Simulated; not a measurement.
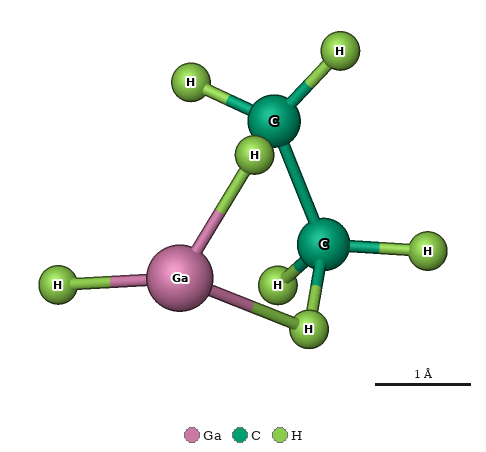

Fig. 1: The starting structure (ball-and-stick view, seen at a tilt). Sticks mark near contacts. Bond lengths as drawn: C–C 1.46 Å, C–H 1.09 to 1.22 Å and Ga–H 1.58 to 1.85 Å.

## Run report: C₂H₇Ga, molecular dynamics (part 1 of 3)

System: C₂H₇Ga.
Method: RKS B3LYP-D4/def2-SVP.

It belongs to a series of runs on one base structure; here: dynamics from the highest image of the converged band.

Input file
```yaml
crystal:
  periodic: [false, false, false]
  atoms:
    - { symbol: Ga, position_ang: [0.975963, 0.498868, -0.324687] }
    - { symbol: C, position_ang: [1.159435, -0.145665, 2.053351] }
    - { symbol: H, position_ang: [0.151865, -0.495526, 2.284301] }
    - { symbol: H, position_ang: [1.968297, -0.81253, 2.356486] }
    - { symbol: C, position_ang: [1.419478, 1.28937, 2.005582] }
    - { symbol: H, position_ang: [2.362543, 1.613301, 2.471383] }
    - { symbol: H, position_ang: [1.655377, 1.724936, 0.885581] }
    - { symbol: H, position_ang: [0.579191, 1.923532, 2.31887] }
    - { symbol: H, position_ang: [1.884905, -0.660202, 0.240517] }
    - { symbol: H, position_ang: [-0.586652, 0.653917, -0.145783] }
basis:
  gaussian: { orbitals: def2-SVP }
hamiltonian:
  xc: b3lyp
  dispersion: d4
md:
  timestep: 0.5
  n_steps: 200
  ensemble: nve
  temperature: 300.0
  initial_velocities: maxwell_boltzmann
  seed: 11683
```

Command:
```bash
dft run input.yaml --threads 2 --pin off --max-ram 3072MiB --backend cpu --events-out ev --progress --plain --runs-dir out
```

Output
```
Engine: dft, aarch64-unknown-linux-gnu
Functional definition: B3LYP
  parameter a0 = 0.2
  parameter ax = 0.72
  parameter ac = 0.81
  exchange = (1 - a0 - ax)*slater_x + ax*b88_x + a0*exact_x
  correlation = (1 - ac)*vwn_rpa_c + ac*lyp_c
1055 factors; integrals over basis functions are off by at most 3.5e-4 eV
mean field evaluation 1: about -54545.4065 eV, gradient 6.4e1 eV
mean field evaluation 2: about -54514.1440 eV, gradient 1.1e2 eV
mean field evaluation 4: about -54556.1291 eV, gradient 9.8e0 eV
mean field evaluation 8: about -54556.5238 eV, gradient 2.3e-1 eV
mean field evaluation 16: about -54556.5240 eV, gradient 1.1e-5 eV
mean field -54556.52396642 eV, -2004.9152760257 hartree, gradient 1.1e-5 eV, S^2 0.000000; 0 other end points of the search recorded, 0 dependent functions left out
the calculation of the forces begins
reference -54556.52420600 eV, -2004.9152848304 hartree; 25, 25 occupied and 70, 70 virtual orbitals, 1055 factors
md step     0: t =     0.00 fs  T =   300.0 K  F+E_penalty+E_count = -54556.81793960 eV  E_kin = 0.310224 eV  conserved = -54556.50771560 eV  (27 SCF iters)
these checks for a lower state are left out or cut short: starts, cluster_reference, orbital_swaps, neighbouring_geometries, increment
1055 factors; integrals over basis functions are off by at most 3.5e-4 eV
mean field -54556.51738700 eV, -2004.9150342365 hartree, gradient 5.8e-5 eV, S^2 0.000000; 0 other end points of the search recorded, 0 dependent functions left out
the calculation of the forces begins
reference -54556.51762670 eV, -2004.9150430453 hartree; 25, 25 occupied and 70, 70 virtual orbitals, 1055 factors
md step     1: t =     0.50 fs  T =   293.6 K  F+E_penalty+E_count = -54556.81118684 eV  E_kin = 0.303603 eV  conserved = -54556.50758352 eV  (27 SCF iters, 3 dispersion substeps)
[... from here on the SCF iterations and repeated set-up lines of each step are left out, up to the last step ...]
md step     2: t =     1.00 fs  T =   276.1 K  F+E_penalty+E_count = -54556.79280193 eV  E_kin = 0.285506 eV  conserved = -54556.50729574 eV  (27 SCF iters, 3 dispersion substeps)
md step     3: t =     1.50 fs  T =   251.7 K  F+E_penalty+E_count = -54556.76722081 eV  E_kin = 0.260274 eV  conserved = -54556.50694657 eV  (27 SCF iters, 3 dispersion substeps)
md step     4: t =     2.00 fs  T =   225.6 K  F+E_penalty+E_count = -54556.73990757 eV  E_kin = 0.233280 eV  conserved = -54556.50662715 eV  (26 SCF iters, 3 dispersion substeps)
md step     5: t =     2.50 fs  T =   202.6 K  F+E_penalty+E_count = -54556.71590766 eV  E_kin = 0.209502 eV  conserved = -54556.50640592 eV  (27 SCF iters, 3 dispersion substeps)
md step     6: t =     3.00 fs  T =   186.1 K  F+E_penalty+E_count = -54556.69873390 eV  E_kin = 0.192411 eV  conserved = -54556.50632271 eV  (25 SCF iters, 3 dispersion substeps)
md step     7: t =     3.50 fs  T =   177.3 K  F+E_penalty+E_count = -54556.68971135 eV  E_kin = 0.183324 eV  conserved = -54556.50638743 eV  (25 SCF iters, 3 dispersion substeps)
md step     8: t =     4.00 fs  T =   175.3 K  F+E_penalty+E_count = -54556.68781604 eV  E_kin = 0.181236 eV  conserved = -54556.50657986 eV  (25 SCF iters, 3 dispersion substeps)
md step     9: t =     4.50 fs  T =   177.1 K  F+E_penalty+E_count = -54556.69001272 eV  E_kin = 0.183163 eV  conserved = -54556.50685005 eV  (27 SCF iters, 3 dispersion substeps)
md step    10: t =     5.00 fs  T =   178.9 K  F+E_penalty+E_count = -54556.69207902 eV  E_kin = 0.184958 eV  conserved = -54556.50712096 eV  (27 SCF iters, 3 dispersion substeps)
md step    11: t =     5.50 fs  T =   176.5 K  F+E_penalty+E_count = -54556.68984605 eV  E_kin = 0.182545 eV  conserved = -54556.50730102 eV  (26 SCF iters, 3 dispersion substeps)
md step    12: t =     6.00 fs  T =   167.6 K  F+E_penalty+E_count = -54556.68064115 eV  E_kin = 0.173332 eV  conserved = -54556.50730923 eV  (28 SCF iters, 3 dispersion substeps)
md step    13: t =     6.50 fs  T =   152.2 K  F+E_penalty+E_count = -54556.66451867 eV  E_kin = 0.157406 eV  conserved = -54556.50711273 eV  (28 SCF iters, 3 dispersion substeps)
md step    14: t =     7.00 fs  T =   133.4 K  F+E_penalty+E_count = -54556.64470768 eV  E_kin = 0.137948 eV  conserved = -54556.50675990 eV  (28 SCF iters, 3 dispersion substeps)
md step    15: t =     7.50 fs  T =   116.4 K  F+E_penalty+E_count = -54556.62679934 eV  E_kin = 0.120417 eV  conserved = -54556.50638264 eV  (28 SCF iters, 3 dispersion substeps)
md step    16: t =     8.00 fs  T =   106.9 K  F+E_penalty+E_count = -54556.61668393 eV  E_kin = 0.110536 eV  conserved = -54556.50614841 eV  (25 SCF iters, 3 dispersion substeps)
md step    17: t =     8.50 fs  T =   108.1 K  F+E_penalty+E_count = -54556.61799524 eV  E_kin = 0.111821 eV  conserved = -54556.50617419 eV  (25 SCF iters, 3 dispersion substeps)
md step    18: t =     9.00 fs  T =   119.8 K  F+E_penalty+E_count = -54556.63033797 eV  E_kin = 0.123879 eV  conserved = -54556.50645857 eV  (28 SCF iters, 3 dispersion substeps)
md step    19: t =     9.50 fs  T =   137.7 K  F+E_penalty+E_count = -54556.64931022 eV  E_kin = 0.142430 eV  conserved = -54556.50688047 eV  (28 SCF iters, 3 dispersion substeps)
md step    20: t =    10.00 fs  T =   155.8 K  F+E_penalty+E_count = -54556.66833976 eV  E_kin = 0.161074 eV  conserved = -54556.50726588 eV  (27 SCF iters, 3 dispersion substeps)
md step    21: t =    10.50 fs  T =   168.1 K  F+E_penalty+E_count = -54556.68133483 eV  E_kin = 0.173858 eV  conserved = -54556.50747663 eV  (28 SCF iters, 3 dispersion substeps)
md step    22: t =    11.00 fs  T =   171.5 K  F+E_penalty+E_count = -54556.68483913 eV  E_kin = 0.177378 eV  conserved = -54556.50746134 eV  (28 SCF iters, 3 dispersion substeps)
md step    23: t =    11.50 fs  T =   166.0 K  F+E_penalty+E_count = -54556.67888973 eV  E_kin = 0.171635 eV  conserved = -54556.50725453 eV  (28 SCF iters, 3 dispersion substeps)
md step    24: t =    12.00 fs  T =   154.3 K  F+E_penalty+E_count = -54556.66654970 eV  E_kin = 0.159608 eV  conserved = -54556.50694181 eV  (28 SCF iters, 3 dispersion substeps)
md step    25: t =    12.50 fs  T =   141.2 K  F+E_penalty+E_count = -54556.65260805 eV  E_kin = 0.145986 eV  conserved = -54556.50662160 eV  (28 SCF iters, 3 dispersion substeps)
md step    26: t =    13.00 fs  T =   131.2 K  F+E_penalty+E_count = -54556.64204153 eV  E_kin = 0.135665 eV  conserved = -54556.50637697 eV  (24 SCF iters, 3 dispersion substeps)
md step    27: t =    13.50 fs  T =   128.1 K  F+E_penalty+E_count = -54556.63868606 eV  E_kin = 0.132424 eV  conserved = -54556.50626199 eV  (25 SCF iters, 3 dispersion substeps)
md step    28: t =    14.00 fs  T =   133.5 K  F+E_penalty+E_count = -54556.64435531 eV  E_kin = 0.138058 eV  conserved = -54556.50629757 eV  (24 SCF iters, 3 dispersion substeps)
md step    29: t =    14.50 fs  T =   147.0 K  F+E_penalty+E_count = -54556.65849145 eV  E_kin = 0.152019 eV  conserved = -54556.50647196 eV  (25 SCF iters, 3 dispersion substeps)
md step    30: t =    15.00 fs  T =   165.9 K  F+E_penalty+E_count = -54556.67834917 eV  E_kin = 0.171606 eV  conserved = -54556.50674361 eV  (27 SCF iters, 3 dispersion substeps)
md step    31: t =    15.50 fs  T =   186.3 K  F+E_penalty+E_count = -54556.69967050 eV  E_kin = 0.192625 eV  conserved = -54556.50704546 eV  (27 SCF iters, 3 dispersion substeps)
md step    32: t =    16.00 fs  T =   203.5 K  F+E_penalty+E_count = -54556.71776779 eV  E_kin = 0.210474 eV  conserved = -54556.50729405 eV  (27 SCF iters, 3 dispersion substeps)
md step    33: t =    16.50 fs  T =   214.2 K  F+E_penalty+E_count = -54556.72885480 eV  E_kin = 0.221449 eV  conserved = -54556.50740566 eV  (27 SCF iters, 3 dispersion substeps)
md step    34: t =    17.00 fs  T =   216.6 K  F+E_penalty+E_count = -54556.73134645 eV  E_kin = 0.224022 eV  conserved = -54556.50732408 eV  (27 SCF iters, 3 dispersion substeps)
md step    35: t =    17.50 fs  T =   212.4 K  F+E_penalty+E_count = -54556.72670436 eV  E_kin = 0.219655 eV  conserved = -54556.50704936 eV  (28 SCF iters, 3 dispersion substeps)
md step    36: t =    18.00 fs  T =   205.7 K  F+E_penalty+E_count = -54556.71937562 eV  E_kin = 0.212718 eV  conserved = -54556.50665760 eV  (28 SCF iters, 3 dispersion substeps)
md step    37: t =    18.50 fs  T =   202.4 K  F+E_penalty+E_count = -54556.71556303 eV  E_kin = 0.209275 eV  conserved = -54556.50628765 eV  (27 SCF iters, 3 dispersion substeps)
md step    38: t =    19.00 fs  T =   207.9 K  F+E_penalty+E_count = -54556.72106620 eV  E_kin = 0.214979 eV  conserved = -54556.50608670 eV  (28 SCF iters, 3 dispersion substeps)
md step    39: t =    19.50 fs  T =   225.2 K  F+E_penalty+E_count = -54556.73903413 eV  E_kin = 0.232898 eV  conserved = -54556.50613651 eV  (28 SCF iters, 3 dispersion substeps)
md step    40: t =    20.00 fs  T =   253.7 K  F+E_penalty+E_count = -54556.76873294 eV  E_kin = 0.262327 eV  conserved = -54556.50640632 eV  (28 SCF iters, 3 dispersion substeps)
md step    41: t =    20.50 fs  T =   289.4 K  F+E_penalty+E_count = -54556.80601196 eV  E_kin = 0.299242 eV  conserved = -54556.50677022 eV  (28 SCF iters, 3 dispersion substeps)
md step    42: t =    21.00 fs  T =   327.0 K  F+E_penalty+E_count = -54556.84521387 eV  E_kin = 0.338138 eV  conserved = -54556.50707630 eV  (28 SCF iters, 3 dispersion substeps)
md step    43: t =    21.50 fs  T =   361.9 K  F+E_penalty+E_count = -54556.88150371 eV  E_kin = 0.374284 eV  conserved = -54556.50721925 eV  (27 SCF iters, 3 dispersion substeps)
md step    44: t =    22.00 fs  T =   392.0 K  F+E_penalty+E_count = -54556.91252348 eV  E_kin = 0.405349 eV  conserved = -54556.50717438 eV  (27 SCF iters, 3 dispersion substeps)
md step    45: t =    22.50 fs  T =   417.6 K  F+E_penalty+E_count = -54556.93883558 eV  E_kin = 0.431850 eV  conserved = -54556.50698594 eV  (27 SCF iters, 3 dispersion substeps)
md step    46: t =    23.00 fs  T =   441.5 K  F+E_penalty+E_count = -54556.96329020 eV  E_kin = 0.456557 eV  conserved = -54556.50673349 eV  (26 SCF iters, 3 dispersion substeps)
md step    47: t =    23.50 fs  T =   467.4 K  F+E_penalty+E_count = -54556.98981583 eV  E_kin = 0.483319 eV  conserved = -54556.50649733 eV  (26 SCF iters, 3 dispersion substeps)
md step    48: t =    24.00 fs  T =   498.8 K  F+E_penalty+E_count = -54557.02215008 eV  E_kin = 0.515811 eV  conserved = -54556.50633933 eV  (26 SCF iters, 3 dispersion substeps)
md step    49: t =    24.50 fs  T =   538.2 K  F+E_penalty+E_count = -54557.06284149 eV  E_kin = 0.556547 eV  conserved = -54556.50629438 eV  (26 SCF iters, 3 dispersion substeps)
md step    50: t =    25.00 fs  T =   586.3 K  F+E_penalty+E_count = -54557.11266938 eV  E_kin = 0.606299 eV  conserved = -54556.50637087 eV  (26 SCF iters, 3 dispersion substeps)
md step    51: t =    25.50 fs  T =   642.1 K  F+E_penalty+E_count = -54557.17050209 eV  E_kin = 0.663950 eV  conserved = -54556.50655221 eV  (26 SCF iters, 3 dispersion substeps)
md step    52: t =    26.00 fs  T =   702.8 K  F+E_penalty+E_count = -54557.23357094 eV  E_kin = 0.726772 eV  conserved = -54556.50679906 eV  (25 SCF iters, 3 dispersion substeps)
md step    53: t =    26.50 fs  T =   765.0 K  F+E_penalty+E_count = -54557.29811603 eV  E_kin = 0.791063 eV  conserved = -54556.50705294 eV  (25 SCF iters, 3 dispersion substeps)
md step    54: t =    27.00 fs  T =   825.0 K  F+E_penalty+E_count = -54557.36032080 eV  E_kin = 0.853073 eV  conserved = -54556.50724820 eV  (26 SCF iters, 3 dispersion substeps)
md step    55: t =    27.50 fs  T =   880.0 K  F+E_penalty+E_count = -54557.41735733 eV  E_kin = 0.910030 eV  conserved = -54556.50732771 eV  (26 SCF iters, 3 dispersion substeps)
md step    56: t =    28.00 fs  T =   929.4 K  F+E_penalty+E_count = -54557.46828408 eV  E_kin = 0.961023 eV  conserved = -54556.50726092 eV  (26 SCF iters, 3 dispersion substeps)
md step    57: t =    28.50 fs  T =   974.2 K  F+E_penalty+E_count = -54557.51449996 eV  E_kin = 1.007439 eV  conserved = -54556.50706137 eV  (25 SCF iters, 3 dispersion substeps)
md step    58: t =    29.00 fs  T =  1018.0 K  F+E_penalty+E_count = -54557.55948385 eV  E_kin = 1.052686 eV  conserved = -54556.50679747 eV  (26 SCF iters, 3 dispersion substeps)
md step    59: t =    29.50 fs  T =  1064.8 K  F+E_penalty+E_count = -54557.60768847 eV  E_kin = 1.101108 eV  conserved = -54556.50658055 eV  (26 SCF iters, 3 dispersion substeps)
md step    60: t =    30.00 fs  T =  1118.2 K  F+E_penalty+E_count = -54557.66281033 eV  E_kin = 1.156289 eV  conserved = -54556.50652107 eV  (26 SCF iters, 3 dispersion substeps)
md step    61: t =    30.50 fs  T =  1179.2 K  F+E_penalty+E_count = -54557.72610355 eV  E_kin = 1.219431 eV  conserved = -54556.50667256 eV  (25 SCF iters, 3 dispersion substeps)
md step    62: t =    31.00 fs  T =  1246.1 K  F+E_penalty+E_count = -54557.79556628 eV  E_kin = 1.288567 eV  conserved = -54556.50699940 eV  (29 SCF iters, 3 dispersion substeps)
md step    63: t =    31.50 fs  T =  1314.3 K  F+E_penalty+E_count = -54557.86648996 eV  E_kin = 1.359100 eV  conserved = -54556.50739041 eV  (26 SCF iters, 3 dispersion substeps)
md step    64: t =    32.00 fs  T =  1378.5 K  F+E_penalty+E_count = -54557.93316327 eV  E_kin = 1.425453 eV  conserved = -54556.50771065 eV  (26 SCF iters, 3 dispersion substeps)
md step    65: t =    32.50 fs  T =  1434.2 K  F+E_penalty+E_count = -54557.99090530 eV  E_kin = 1.483034 eV  conserved = -54556.50787160 eV  (26 SCF iters, 3 dispersion substeps)
md step    66: t =    33.00 fs  T =  1479.2 K  F+E_penalty+E_count = -54558.03746822 eV  E_kin = 1.529615 eV  conserved = -54556.50785368 eV  (26 SCF iters, 3 dispersion substeps)
md step    67: t =    33.50 fs  T =  1514.1 K  F+E_penalty+E_count = -54558.07337767 eV  E_kin = 1.565678 eV  conserved = -54556.50769943 eV  (26 SCF iters, 3 dispersion substeps)
md step    68: t =    34.00 fs  T =  1541.3 K  F+E_penalty+E_count = -54558.10131275 eV  E_kin = 1.593830 eV  conserved = -54556.50748275 eV  (25 SCF iters, 3 dispersion substeps)
md step    69: t =    34.50 fs  T =  1564.4 K  F+E_penalty+E_count = -54558.12496138 eV  E_kin = 1.617680 eV  conserved = -54556.50728107 eV  (26 SCF iters, 3 dispersion substeps)
md step    70: t =    35.00 fs  T =  1586.6 K  F+E_penalty+E_count = -54558.14780423 eV  E_kin = 1.640652 eV  conserved = -54556.50715267 eV  (25 SCF iters, 3 dispersion substeps)
md step    71: t =    35.50 fs  T =  1610.2 K  F+E_penalty+E_count = -54558.17216435 eV  E_kin = 1.665034 eV  conserved = -54556.50713057 eV  (26 SCF iters, 3 dispersion substeps)
md step    72: t =    36.00 fs  T =  1635.7 K  F+E_penalty+E_count = -54558.19866627 eV  E_kin = 1.691447 eV  conserved = -54556.50721950 eV  (25 SCF iters, 3 dispersion substeps)
md step    73: t =    36.50 fs  T =  1662.1 K  F+E_penalty+E_count = -54558.22614387 eV  E_kin = 1.718745 eV  conserved = -54556.50739896 eV  (25 SCF iters, 3 dispersion substeps)
md step    74: t =    37.00 fs  T =  1686.8 K  F+E_penalty+E_count = -54558.25195925 eV  E_kin = 1.744330 eV  conserved = -54556.50762919 eV  (25 SCF iters, 3 dispersion substeps)
md step    75: t =    37.50 fs  T =  1706.6 K  F+E_penalty+E_count = -54558.27264957 eV  E_kin = 1.764794 eV  conserved = -54556.50785572 eV  (26 SCF iters, 3 dispersion substeps)
md step    76: t =    38.00 fs  T =  1718.2 K  F+E_penalty+E_count = -54558.28479266 eV  E_kin = 1.776771 eV  conserved = -54556.50802210 eV  (26 SCF iters, 3 dispersion substeps)
md step    77: t =    38.50 fs  T =  1719.2 K  F+E_penalty+E_count = -54558.28591480 eV  E_kin = 1.777837 eV  conserved = -54556.50807781 eV  (25 SCF iters, 3 dispersion substeps)
md step    78: t =    39.00 fs  T =  1709.0 K  F+E_penalty+E_count = -54558.27526231 eV  E_kin = 1.767266 eV  conserved = -54556.50799642 eV  (26 SCF iters, 3 dispersion substeps)
md step    79: t =    39.50 fs  T =  1688.9 K  F+E_penalty+E_count = -54558.25420989 eV  E_kin = 1.746424 eV  conserved = -54556.50778563 eV  (25 SCF iters, 3 dispersion substeps)
md step    80: t =    40.00 fs  T =  1662.0 K  F+E_penalty+E_count = -54558.22611062 eV  E_kin = 1.718612 eV  conserved = -54556.50749827 eV  (25 SCF iters, 3 dispersion substeps)
md step    81: t =    40.50 fs  T =  1632.6 K  F+E_penalty+E_count = -54558.19545290 eV  E_kin = 1.688226 eV  conserved = -54556.50722689 eV  (25 SCF iters, 3 dispersion substeps)
md step    82: t =    41.00 fs  T =  1604.7 K  F+E_penalty+E_count = -54558.16643068 eV  E_kin = 1.659356 eV  conserved = -54556.50707495 eV  (25 SCF iters, 3 dispersion substeps)
md step    83: t =    41.50 fs  T =  1580.4 K  F+E_penalty+E_count = -54558.14138209 eV  E_kin = 1.634274 eV  conserved = -54556.50710842 eV  (25 SCF iters, 3 dispersion substeps)
md step    84: t =    42.00 fs  T =  1559.4 K  F+E_penalty+E_count = -54558.11981834 eV  E_kin = 1.612504 eV  conserved = -54556.50731478 eV  (25 SCF iters, 3 dispersion substeps)
md step    85: t =    42.50 fs  T =  1538.6 K  F+E_penalty+E_count = -54558.09863678 eV  E_kin = 1.591035 eV  conserved = -54556.50760197 eV  (25 SCF iters, 3 dispersion substeps)
md step    86: t =    43.00 fs  T =  1514.1 K  F+E_penalty+E_count = -54558.07351845 eV  E_kin = 1.565674 eV  conserved = -54556.50784438 eV  (25 SCF iters, 3 dispersion substeps)
md step    87: t =    43.50 fs  T =  1482.4 K  F+E_penalty+E_count = -54558.04083097 eV  E_kin = 1.532887 eV  conserved = -54556.50794396 eV  (25 SCF iters, 3 dispersion substeps)
md step    88: t =    44.00 fs  T =  1442.1 K  F+E_penalty+E_count = -54557.99912765 eV  E_kin = 1.491259 eV  conserved = -54556.50786905 eV  (25 SCF iters, 3 dispersion substeps)
md step    89: t =    44.50 fs  T =  1394.5 K  F+E_penalty+E_count = -54557.94966156 eV  E_kin = 1.442009 eV  conserved = -54556.50765264 eV  (25 SCF iters, 3 dispersion substeps)
md step    90: t =    45.00 fs  T =  1342.8 K  F+E_penalty+E_count = -54557.89590426 eV  E_kin = 1.388538 eV  conserved = -54556.50736649 eV  (25 SCF iters, 3 dispersion substeps)
md step    91: t =    45.50 fs  T =  1291.4 K  F+E_penalty+E_count = -54557.84244953 eV  E_kin = 1.335363 eV  conserved = -54556.50708696 eV  (25 SCF iters, 3 dispersion substeps)
md step    92: t =    46.00 fs  T =  1244.5 K  F+E_penalty+E_count = -54557.79379077 eV  E_kin = 1.286912 eV  conserved = -54556.50687921 eV  (25 SCF iters, 3 dispersion substeps)
md step    93: t =    46.50 fs  T =  1205.4 K  F+E_penalty+E_count = -54557.75329984 eV  E_kin = 1.246520 eV  conserved = -54556.50677955 eV  (25 SCF iters, 3 dispersion substeps)
md step    94: t =    47.00 fs  T =  1175.7 K  F+E_penalty+E_count = -54557.72260857 eV  E_kin = 1.215810 eV  conserved = -54556.50679812 eV  (25 SCF iters, 3 dispersion substeps)
md step    95: t =    47.50 fs  T =  1155.1 K  F+E_penalty+E_count = -54557.70142241 eV  E_kin = 1.194499 eV  conserved = -54556.50692306 eV  (25 SCF iters, 3 dispersion substeps)
md step    96: t =    48.00 fs  T =  1141.7 K  F+E_penalty+E_count = -54557.68773079 eV  E_kin = 1.180610 eV  conserved = -54556.50712084 eV  (25 SCF iters, 3 dispersion substeps)
md step    97: t =    48.50 fs  T =  1132.4 K  F+E_penalty+E_count = -54557.67835717 eV  E_kin = 1.171015 eV  conserved = -54556.50734258 eV  (26 SCF iters, 3 dispersion substeps)
md step    98: t =    49.00 fs  T =  1123.9 K  F+E_penalty+E_count = -54557.66975564 eV  E_kin = 1.162223 eV  conserved = -54556.50753264 eV  (26 SCF iters, 3 dispersion substeps)
md step    99: t =    49.50 fs  T =  1113.4 K  F+E_penalty+E_count = -54557.65893233 eV  E_kin = 1.151297 eV  conserved = -54556.50763577 eV  (25 SCF iters, 3 dispersion substeps)
md step   100: t =    50.00 fs  T =  1099.3 K  F+E_penalty+E_count = -54557.64433191 eV  E_kin = 1.136719 eV  conserved = -54556.50761298 eV  (25 SCF iters, 3 dispersion substeps)
md step   101: t =    50.50 fs  T =  1082.1 K  F+E_penalty+E_count = -54557.62643766 eV  E_kin = 1.118977 eV  conserved = -54556.50746059 eV  (25 SCF iters, 3 dispersion substeps)
md step   102: t =    51.00 fs  T =  1064.3 K  F+E_penalty+E_count = -54557.60778182 eV  E_kin = 1.100554 eV  conserved = -54556.50722831 eV  (25 SCF iters, 3 dispersion substeps)
```

A run of the B3LYP-D4/def2-SVP dynamics calculation behind this (10 atoms in its input) took 7.1 min of wall time on 2 threads of Arm Neoverse V1, with a peak memory of 0.2 GiB. The host was shared with other jobs. The program was a development build.
